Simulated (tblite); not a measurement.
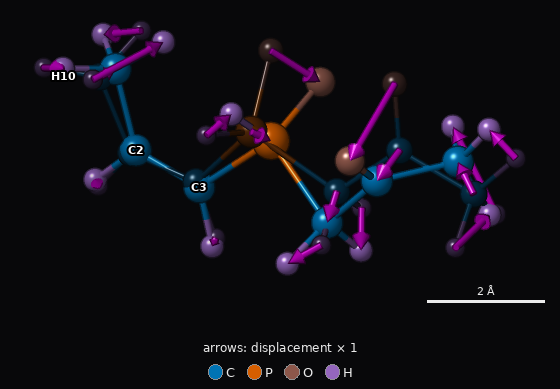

This is a relaxation of C$_{6}$H$_{11}$O$_{2}$P. The starting structure is drawn faded, the final one solid; purple arrows show the displacements, at their true length. The two geometries are superimposed by the best rigid fit.

A ball-and-stick model, seen at a tilt.

Method: tblite, GFN2-xTB geometry optimisation, gas phase. 

What did the optimiser do to the structure, and how much energy did it gain?

Answer. The largest move after the best rigid fit is that of an O atom, 1.91 Å. By element the largest moves are O 1.91 Å, H 1.69 Å, C 0.81 Å, P 0.43 Å. Near-neighbour distances that change, for instance: C–H 1.135 → 1.089 Å, C–P 1.810 → 1.843 Å, H–P 1.416 → 1.391 Å, O–P 1.491 → 1.467 Å. Among the angles between lasting bonds that change: P–C–C 113.1° → 101.2°, C–C–O 117.6° → 124.2°, C–C–H 106.8° → 113.3°. Groups turn about C–C by about 80°, C–C by about 65°. The energy falls by 15.8 kcal/mol in 187 geometry steps.
